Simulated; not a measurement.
# What a defect does to tunnelling through Ag/AlN/Ag, part 5 of 6

Aim: how do point defects in the barrier change the conductance of Ag/AlN/Ag? Both electrodes are Ag fcc(001) sqrt2 x sqrt2; the barrier is AlN rock salt(001) sqrt2 x sqrt2 (non-polar). In the first transport cell, after relaxation, the nearest pair of electrode and barrier is Ag–N at 2.57 Å, along the normal, at the lower face and Ag–N at 2.57 Å, along the normal, at the upper one. The defect repeats every 4.2 Å in its plane, so the defects form a dense ordered sheet. All share a net of side 4.15 Å, which strains the lower electrode by +0.0 % and the barrier by +2.0 %, against typed lattice constants near PBE's. The first steps treat the bulk electrodes alone.

PBE DFT, plane waves, PAW files (the session's first sound run).

So far, transmission at the Fermi level (a spin, zone mean): step 4 (the open system: T(E), 48 atoms, inserted clean, spin none) 0.00377; step 5 (conductance on a fine mesh, 48 atoms, inserted clean, spin none) 0.00429. Also channels of the lower lead: step 4 1.83; step 5 1.86.

### 7. Transmission over a wide range of energy, inserted N vacancy in the middle, gap between the electrodes 11.29 Å

This step: PBE DFT, plane waves, PAW files; ballistic transmission by layer matching between semi-infinite leads.

System of this step: Ag/AlN/Ag with N vacancy in the middle. The cell holds 47 atoms: 32 Ag, 7 N and 8 Al. Its edges and angles: a = 4.150 Å, b = 4.150 Å, c = 54.255 Å, α = 90.0°, β = 90.0°, γ = 90.0°. Regions: left electrode, 16 atoms (16 Ag); barrier, 15 atoms (7 N and 8 Al); right electrode, 16 atoms (16 Ag). Vacuum lies along c.

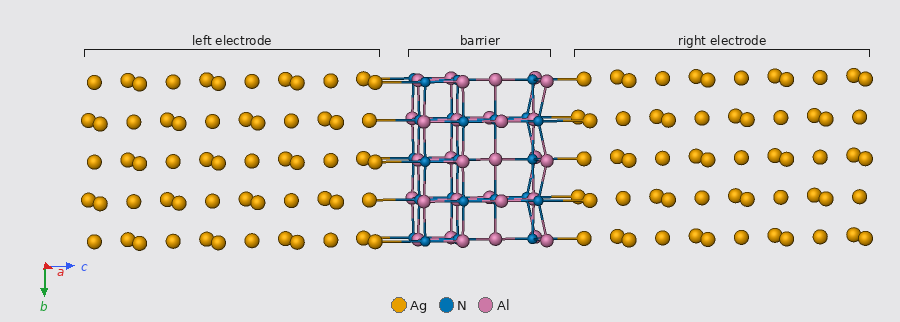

The cell of this step (silver orange, nitrogen blue, aluminium pink). 1×2×1 cells are drawn. Some periodic images of atoms are drawn too.

A wide window again for the changed junction, to set beside the clean one.

File input.yaml:

```yaml
crystal:
  lattice:
    - [4.15, 0.0, 0.0]
    - [0.0, 4.15, 0.0]
    - [0.0, 0.0, 54.2550855575]
  atoms:
    - { symbol: Ag, position: [0.5, 0.0, 0.1290201633] }
    - { symbol: Ag, position: [0.0, 0.5, 0.1290201633] }
    - { symbol: Ag, position: [0.0, 0.0, 0.1672227679] }
    - { symbol: Ag, position: [0.5, 0.5, 0.1672227679] }
    - { symbol: Ag, position: [0.5, 0.0, 0.2054253725] }
    - { symbol: Ag, position: [0.0, 0.5, 0.2054253725] }
    - { symbol: Ag, position: [0.0, 0.0, 0.243627977] }
    - { symbol: Ag, position: [0.5, 0.5, 0.243627977] }
    - { symbol: Ag, position: [0.5, 0.0, 0.2818305816] }
    - { symbol: Ag, position: [0.0, 0.5, 0.2818305816] }
    - { symbol: Ag, position: [0.0, 0.0, 0.3200331862] }
    - { symbol: Ag, position: [0.5, 0.5, 0.3200331862] }
    - { symbol: Ag, position: [0.5, 0.0, 0.3582357907] }
    - { symbol: Ag, position: [0.0, 0.5, 0.3582357907] }
    - { symbol: Ag, position: [0.0, 0.0, 0.3956324102] }
    - { symbol: Ag, position: [0.5, 0.5, 0.395669796] }
    - { symbol: "N", position: [0.0, 0.0, 0.4441746605] }
    - { symbol: "N", position: [0.5, 0.5, 0.4440177923] }
    - { symbol: Al, position: [0.5, 0.0, 0.4428473198] }
    - { symbol: Al, position: [0.0, 0.5, 0.4428473198] }
    - { symbol: "N", position: [0.5, 0.0, 0.4813694308] }
    - { symbol: "N", position: [0.0, 0.5, 0.4813694308] }
    - { symbol: Al, position: [0.0, 0.0, 0.4805550138] }
    - { symbol: Al, position: [0.5, 0.5, 0.4805467266] }
    - { symbol: "N", position: [0.5, 0.5, 0.517565333] }
    - { symbol: Al, position: [0.5, 0.0, 0.5179763006] }
    - { symbol: Al, position: [0.0, 0.5, 0.5179763006] }
    - { symbol: "N", position: [0.5, 0.0, 0.5538224012] }
    - { symbol: "N", position: [0.0, 0.5, 0.5538224012] }
    - { symbol: Al, position: [0.0, 0.0, 0.5621620542] }
    - { symbol: Al, position: [0.5, 0.5, 0.5550525544] }
    - { symbol: Ag, position: [0.5, 0.0, 0.6038228294] }
    - { symbol: Ag, position: [0.0, 0.5, 0.6038228294] }
    - { symbol: Ag, position: [0.0, 0.0, 0.6417642093] }
    - { symbol: Ag, position: [0.5, 0.5, 0.6417642093] }
    - { symbol: Ag, position: [0.5, 0.0, 0.6799668138] }
    - { symbol: Ag, position: [0.0, 0.5, 0.6799668138] }
    - { symbol: Ag, position: [0.0, 0.0, 0.7181694184] }
    - { symbol: Ag, position: [0.5, 0.5, 0.7181694184] }
    - { symbol: Ag, position: [0.5, 0.0, 0.756372023] }
    - { symbol: Ag, position: [0.0, 0.5, 0.756372023] }
    - { symbol: Ag, position: [0.0, 0.0, 0.7945746275] }
    - { symbol: Ag, position: [0.5, 0.5, 0.7945746275] }
    - { symbol: Ag, position: [0.5, 0.0, 0.8327772321] }
    - { symbol: Ag, position: [0.0, 0.5, 0.8327772321] }
    - { symbol: Ag, position: [0.0, 0.0, 0.8709798367] }
    - { symbol: Ag, position: [0.5, 0.5, 0.8709798367] }
kpoints:
  mp_grid: { grid: [8, 8, 1] }
scf:
  occupations: { method: fermi_dirac, width: 0.1 }
  max_iter: 150
hamiltonian:
  xc: pbe
output:
  transmission:
    kmesh: [8, 8]
    e_range: [-2.1, 2.1]
    de: 0.07
    leads: [[6, 8], [39, 41]]
  dos: { projected: true, e_range: [-6, 5], de: 0.05 }
  write_potential: true
  write_density: true
  volumetric_format: npy
  elf: true
```

The run is started by

```
$ dft run input.yaml --threads 8 --pin off --max-ram 40960MiB --backend cuda --events-out ev --progress --plain --runs-dir out
```

Numbers of over 12 decimals in the logs are rounded to 6 here.

The log of the run:

```text
[...]
Crystal: 47 atoms, lattice volume = 934.408 Å³
Basis set: ecut = 420 eV, 18133 PW (Γ)
Bands: 401, of which v1, the nominal top of the filled ones, is band 334 counted from 1 (333 counted from 0)
Symmetry: 8 space group operations
[...]
k-points: 15 of 64
[...]
SCF iter   1: F=—  HF=-249895.415625 eV  |F-HF|=—  |Δ(HF+E_count)|=         —  Δρ=2.48e-3  dr2=1.45e0  ethr=1.77e-3  ⟨swp⟩=6.4  Hψ=23549  notcnv=0  defer=245
[...]
SCF iter   9: F=-249895.401342 eV  HF=-249895.401342 eV  |F-HF|=1.24e-8  |Δ(HF+E_count)|=   1.51e-9  Δρ=8.25e-7  dr2=1.98e-8  ethr=1.50e-11  ⟨swp⟩=13.5  Hψ=26628  notcnv=0
SCF 1 converged in 9 iterations: F = -249895.401342 eV  dr2 = 1.98e-8
[...]
transmission: 265 of 585 steps passed
transmission: 315 of 585 steps passed
transmission: 453 of 585 steps passed
transmission: 585 of 585 steps passed
[...]
SCF converged after 9 iterations
[...]
--- Transmission ---
  basis      : 145 plane waves across, 39 finite elements along
  points     : 15, standing for a mesh of 8 x 8
  on the GPU : 15 of these points
[...]
channels       : 1.828125e0 a spin
[...]
slowest decay  : 0.2680 /Å at (0.5000, 0.5000)
[...]
channels       : 1.828125e0 a spin
[...]
slowest decay  : 0.2629 /Å at (0.5000, 0.5000)
  junction   : crystal 0 to crystal 1, 13.56 to 39.30 Å
    transmission   : 4.252889e-2 a spin
[...]
```

Run time: 23 s. Hardware: 1 × NVIDIA GB200 with 8 threads of Arm Neoverse V2, shared host; peak memory 4.6 GiB.

This step gave:

```
free energy                                         : -249895.4013 eV
Fermi energy                                        : 10.82 eV
transmission at the Fermi level (a spin, zone mean) : 0.04253
channels of the lower lead                          : 1.828
channels of the upper lead                          : 1.828
potential step in the lower lead                    : 19.3 meV
potential step in the upper lead                    : 20 meV
```

One spin. The transmission, zone mean by energy, zero at the Fermi level:

```
energy (eV)  transmission, zone mean
    -2.0300                    0.104
    -1.8900                    0.125
    -1.7500                   0.0767
    -1.4700                   0.0613
    -1.3300                   0.0911
    -1.2600                   0.0446
    -0.9800                   0.0433
    -0.7700                   0.0212
    -0.5600                   0.0513
    -0.4900                   0.0274
    -0.2800                   0.0283
     0.0000                   0.0425
     0.2800                   0.0541
     0.4900                   0.0668
     0.7700                   0.0857
     0.9800                    0.113
     1.2600                    0.127
     1.4700                    0.183
     1.7500                    0.243
     1.9600                    0.295
     2.0300                    0.270
```

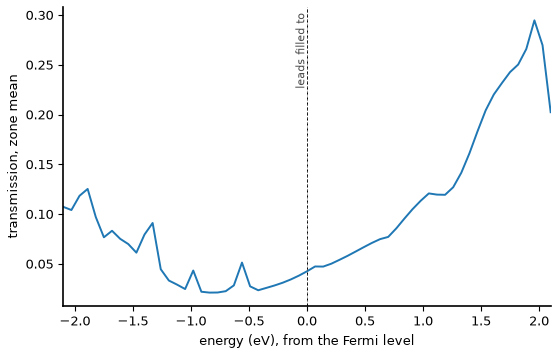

Transmission, zone mean against energy.

One spin. The open channels, zone mean by energy, zero at the Fermi level:

| energy (eV) | lower lead | upper lead |
| --- | --- | --- |
| -2.030 | 1.27 | 1.27 |
| -1.820 | 1.27 | 1.27 |
| -1.610 | 1.39 | 1.27 |
| -1.400 | 1.39 | 1.39 |
| -1.190 | 1.52 | 1.52 |
| -0.980 | 1.58 | 1.58 |
| -0.770 | 1.58 | 1.58 |
| -0.630 | 1.70 | 1.70 |
| -0.420 | 1.77 | 1.77 |
| -0.210 | 1.83 | 1.83 |
| 0.000 | 1.83 | 1.83 |
| 0.210 | 1.95 | 1.95 |
| 0.420 | 1.95 | 1.95 |
| 0.630 | 1.83 | 1.83 |
| 0.770 | 2.02 | 2.02 |
| 0.980 | 1.77 | 1.77 |
| 1.190 | 2.02 | 2.02 |
| 1.400 | 2.02 | 2.02 |
| 1.610 | 2.05 | 2.02 |
| 1.820 | 1.78 | 2.03 |
| 2.030 | 1.97 | 2.03 |

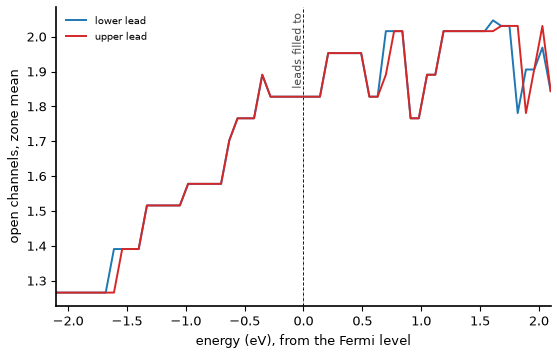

Open channels, zone mean against energy.

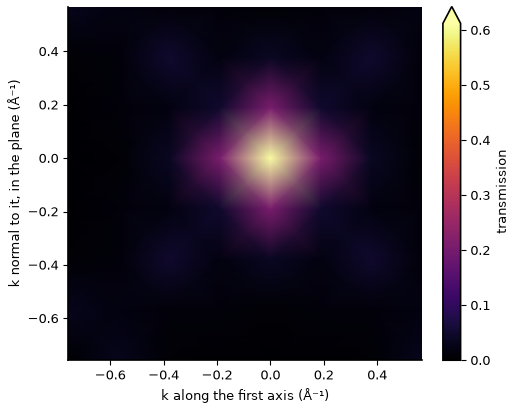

Transmission over k1 and k2. At 0.0000 eV from the Fermi level.

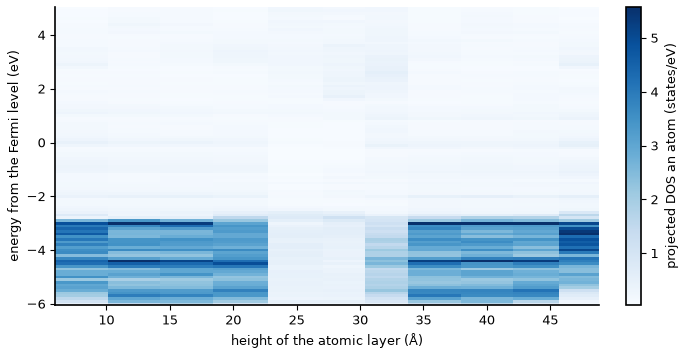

Projected DOS an atom over height of the atomic layer and energy from the Fermi level. Layers: Ag2 Ag2 Ag2 Ag2 Ag2 Ag2 Ag2 Ag2 Al2N2 Al2N2 Al2N AlN2 Al Ag2 Ag2 Ag2 Ag2 Ag2 Ag2 Ag2 Ag2; projections on atoms miss part of the total, and the computed bands can run out at the top of the range; a column is the mean of 2 neighbouring layers, the last of those left over.

At the Fermi level the transmission is 0.043, as a zone mean for one spin on this coarse mesh. At the Fermi level the layers of this cell's barrier hold from 0.041 to 0.36 states an eV and atom. In the worse lead the potential repeats within 20 meV, which the program lets pass.

### 8. Conductance, inserted N vacancy in the middle, gap between the electrodes 11.29 Å

The conductance of the changed junction, on the mesh and energies of the first conductance run.

input.yaml: that of step 7 with these lines changed.

```diff
@@ -62,10 +62,5 @@
   transmission:
-    kmesh: [8, 8]
-    e_range: [-2.1, 2.1]
-    de: 0.07
+    kmesh: [14, 14]
+    e_range: [-0.26, 0.27]
+    de: 0.0375
     leads: [[6, 8], [39, 41]]
-  dos: { projected: true, e_range: [-6, 5], de: 0.05 }
-  write_potential: true
-  write_density: true
-  volumetric_format: npy
-  elf: true
```

The log of the run:

```text
[...]
Crystal: 47 atoms, lattice volume = 934.408 Å³
Basis set: ecut = 420 eV, 18133 PW (Γ)
Bands: 401, of which v1, the nominal top of the filled ones, is band 334 counted from 1 (333 counted from 0)
Symmetry: 8 space group operations
[...]
k-points: 15 of 64
[...]
SCF iter   1: F=—  HF=-249895.415625 eV  |F-HF|=—  |Δ(HF+E_count)|=         —  Δρ=2.48e-3  dr2=1.45e0  ethr=1.77e-3  ⟨swp⟩=6.4  Hψ=23549  notcnv=0  defer=245
[...]
SCF iter   9: F=-249895.401342 eV  HF=-249895.401342 eV  |F-HF|=1.24e-8  |Δ(HF+E_count)|=   1.51e-9  Δρ=8.25e-7  dr2=1.98e-8  ethr=1.50e-11  ⟨swp⟩=13.5  Hψ=26628  notcnv=0
SCF 1 converged in 9 iterations: F = -249895.401342 eV  dr2 = 1.98e-8
[...]
transmission: 228 of 1368 steps passed
transmission: 462 of 1368 steps passed
[...]
transmission: 1368 of 1368 steps passed
SCF converged after 9 iterations
Free energy (F): -249895.401342 eV
[...]
Internal energy: -249895.018951 eV  (E = F + TS)
E sigma→0 (E₀):  -249895.210146 eV
Entropy (-TS):   -0.382391 eV (-8.136 meV/atom)
Fermi energy:    10.824504 eV
[...]
--- Transmission ---
  basis      : 145 plane waves across, 38 finite elements along
  points     : 36, standing for a mesh of 14 x 14
  on the GPU : 36 of these points
[...]
filled         : 3.3 meV under the level at which it is neutral
    channels       : 1.862245e0 a spin
[...]
slowest decay  : 0.2685 /Å at (0.5000, 0.5000)
[...]
filled         : 27.9 meV under the level at which it is neutral
    channels       : 1.903061e0 a spin
[...]
slowest decay  : 0.2635 /Å at (0.5000, 0.5000)
  junction   : crystal 0 to crystal 1, 13.56 to 39.30 Å
    transmission   : 4.341988e-2 a spin
[...]
resistance     : 5.0193e-2 Ω µm² beyond half of each lead's own
```

Elapsed: 23 s, on 1 × NVIDIA GB200 with 8 threads; peak memory 1.9 GiB; 2.2 min of CPU time.

This step gave:

```
transmission at the Fermi level (a spin, zone mean) : 0.04342
channels of the lower lead                          : 1.862
channels of the upper lead                          : 1.903
junction conductance                                : 1.95e13 S/m²
error estimates by source, in the log's order       : 0, 0, 16.5, 6.8, 4.4 %
resistance-area product beyond the leads            : 0.05019 Ω um²
```

One spin. Table of transmission, zone mean by energy, zero at the Fermi level:

| energy (eV) | transmission, zone mean |
| --- | --- |
| -0.260 | 0.0285 |
| -0.223 | 0.0300 |
| -0.185 | 0.0317 |
| -0.147 | 0.0336 |
| -0.110 | 0.0357 |
| -0.072 | 0.0382 |
| -0.035 | 0.0409 |
| 0.003 | 0.0434 |
| 0.040 | 0.0460 |
| 0.077 | 0.0485 |
| 0.115 | 0.0510 |
| 0.152 | 0.0536 |
| 0.190 | 0.0562 |
| 0.228 | 0.0589 |
| 0.265 | 0.0615 |

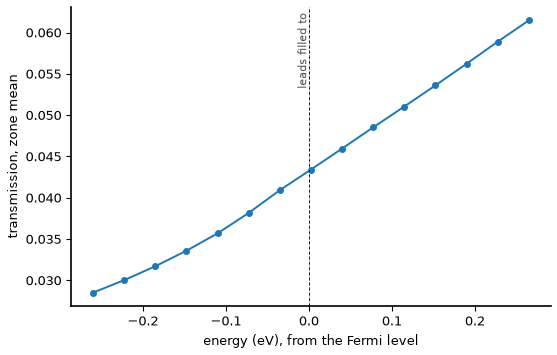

Transmission, zone mean against energy.

One spin. The open channels, zone mean by energy, zero at the Fermi level:

```
energy (eV)  lower lead  upper lead
     -0.260        1.82        1.82
     -0.223        1.82        1.82
     -0.185        1.82        1.82
     -0.147        1.82        1.82
     -0.110        1.82        1.82
     -0.072        1.86        1.82
     -0.035        1.90        1.86
      0.003        1.86        1.90
      0.040        1.86        1.86
      0.077        1.86        1.86
      0.115        1.90        1.86
      0.152        1.90        1.90
      0.190        1.90        1.90
      0.228        1.90        1.90
      0.265        1.86        1.90
```

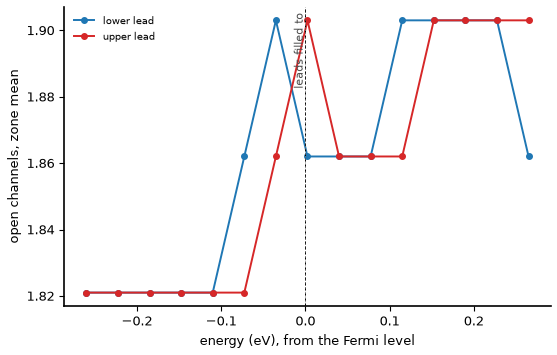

Open channels, zone mean against energy.

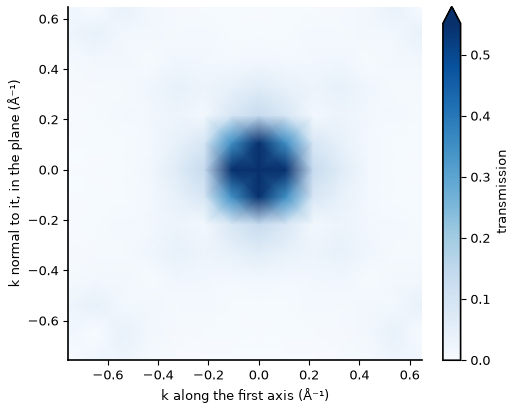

Transmission over k1 and k2. At 0.0025 eV from the Fermi level.

G = 1.9e13 S/m² (1/G = 0.0514 Ω µm²), 10 times the clean junction. The largest error estimate is 16 %, from the mesh across the current. In the worse lead the potential repeats within 20 meV, which the program lets pass, though it still puts 6.8 % of error on the junction's conductance through them.

### 9. Relaxing the interfaces, 32 atoms, spin collinear, start atoms

This step: PBE DFT, plane waves, PAW files.

System of this step: Ag/AlN/Ag with C on N at the lower face. The cell holds 32 atoms: 16 Ag, 1 C, 7 N and 8 Al. Cell: a = 4.150 Å, b = 4.150 Å, c = 38.891 Å, α = 90.0°, β = 90.0°, γ = 90.0°. Vacuum lies along c.

The lattice around the defect needs a relaxation of its own. A short slab in vacuum serves: only the barrier and the layers next to it are taken over, and later cells can add or drop layers in the barrier's middle. The dipole correction removes the field that unlike faces would set up across the vacuum.

File input.yaml:

```yaml
crystal:
  lattice:
    - [4.15, 0.0, 0.0]
    - [0.0, 4.15, 0.0]
    - [0.0, 0.0, 38.891]
  atoms:
    - { symbol: Ag, position: [0.5, 0.0, 0.205703119] }
    - { symbol: Ag, position: [0.0, 0.5, 0.205703119] }
    - { symbol: Ag, position: [0.0, 0.0, 0.2590573655] }
    - { symbol: Ag, position: [0.5, 0.5, 0.2590573655] }
    - { symbol: Ag, position: [0.5, 0.0, 0.3124116119] }
    - { symbol: Ag, position: [0.0, 0.5, 0.3124116119] }
    - { symbol: Ag, position: [0.0, 0.0, 0.3657658584] }
    - { symbol: Ag, position: [0.5, 0.5, 0.3657658584] }
    - { symbol: C, position: [0.0, 0.0, 0.422591345], spin: 1.0 }
    - { symbol: "N", position: [0.5, 0.5, 0.422591345] }
    - { symbol: Al, position: [0.5, 0.0, 0.422591345] }
    - { symbol: Al, position: [0.0, 0.5, 0.422591345] }
    - { symbol: "N", position: [0.5, 0.0, 0.474197115] }
    - { symbol: "N", position: [0.0, 0.5, 0.474197115] }
    - { symbol: Al, position: [0.0, 0.0, 0.474197115] }
    - { symbol: Al, position: [0.5, 0.5, 0.474197115] }
    - { symbol: "N", position: [0.0, 0.0, 0.525802885] }
    - { symbol: "N", position: [0.5, 0.5, 0.525802885] }
    - { symbol: Al, position: [0.5, 0.0, 0.525802885] }
    - { symbol: Al, position: [0.0, 0.5, 0.525802885] }
    - { symbol: "N", position: [0.5, 0.0, 0.577408655] }
    - { symbol: "N", position: [0.0, 0.5, 0.577408655] }
    - { symbol: Al, position: [0.0, 0.0, 0.577408655] }
    - { symbol: Al, position: [0.5, 0.5, 0.577408655] }
    - { symbol: Ag, position: [0.5, 0.0, 0.6342341416] }
    - { symbol: Ag, position: [0.0, 0.5, 0.6342341416] }
    - { symbol: Ag, position: [0.0, 0.0, 0.6875883881] }
    - { symbol: Ag, position: [0.5, 0.5, 0.6875883881] }
    - { symbol: Ag, position: [0.5, 0.0, 0.7409426345] }
    - { symbol: Ag, position: [0.0, 0.5, 0.7409426345] }
    - { symbol: Ag, position: [0.0, 0.0, 0.794296881] }
    - { symbol: Ag, position: [0.5, 0.5, 0.794296881] }
magnetization:
  spin_polarized: true
kpoints:
  mp_grid: { grid: [6, 6, 1] }
scf:
  occupations: { method: fermi_dirac, width: 0.1 }
  max_iter: 150
hamiltonian:
  xc: pbe
efield:
  axis: 3
  dipole_correction: true
relax:
  f_tol: 0.04
  max_steps: 60
output:
  forces: true
```

The log of the run:

```text
[...]
Crystal: 32 atoms, lattice volume = 669.800 Å³
Basis set: ecut = 420 eV, 13025 PW (Γ), exchange–correlation on 60×60×540 points (8 copies of the dense FFT grid, shifted against one another)
Bands: 221, of which v1, the nominal top of the filled ones, is band 184 counted from 1 (183 counted from 0)
Symmetry: 8 space group operations
k-points: 10 of 36
[...]
Starting moments: Σ|m| = 1 μB on 1 of 32 sites
[...]
- { symbol: N, position: [0, 0.0, 0.526009] }
    - { symbol: N, position: [0.5, 0.5, 0.526170] }
    - { symbol: Al, position: [0.5, 0.0, 0.525199] }
    - { symbol: Al, position: [0, 0.5, 0.525199] }
    - { symbol: N, position: [0.5, 0.0, 0.578502] }
    - { symbol: N, position: [0, 0.5, 0.578502] }
    - { symbol: Al, position: [0, 0.0, 0.576774] }
    - { symbol: Al, position: [0.5, 0.5, 0.576828] }
[...]
- { symbol: Ag, position: [0.5, 0.0, 0.749171] }
    - { symbol: Ag, position: [0, 0.5, 0.749171] }
    - { symbol: Ag, position: [0, 0.0, 0.801445] }
    - { symbol: Ag, position: [0.5, 0.5, 0.801444] }
[key lines of the parts left out:]
SCF converged after 8 iterations
```

Elapsed: 11 s, on 1 × NVIDIA GB200 with 8 threads; peak memory 1.5 GiB; 38 s of CPU time.

The steps of the relaxation:

```csv
step,energy less that of the first step (eV),largest force component (eV/Å)
1,0.0000,1.9451
2,-0.5950,0.8511
3,-0.7657,0.3638
4,-0.7376,0.8946
5,-0.7869,0.1060
6,-0.7902,0.0596
7,-0.7908,0.0108
```

Relaxation step 4 was tried and not accepted.

Forces are held to the 8 operations that the run works with; a distortion that breaks them can't arise in this run.

The atoms that moved most (Å):

```
atom     dx     dy      dz  length
Ag25  0.000  0.000   0.348   0.348
Ag26  0.000  0.000   0.348   0.348
Ag30  0.000  0.000   0.320   0.320
Ag29  0.000  0.000   0.320   0.320
Ag27  0.000  0.000   0.313   0.313
Ag28  0.000  0.000   0.313   0.313
 Ag3  0.000  0.000  -0.294   0.294
 Ag4  0.000  0.000  -0.288   0.288
```

The largest force component on a free atom ends at 0.011 eV/Å. The work functions of the outer faces are 4.27 and 4.18 eV.

(Continued in part 6 of 6.)

[Logs are printed without paths, hosts, clocks, repeated set-up lines and the standing remarks that a program may print on its own settings, such as how far it seeks lower states.]

[Hosts, paths, dates, database ids (printed as entryN), source tags and the programs' standing remarks are cut or masked in the printed files.]
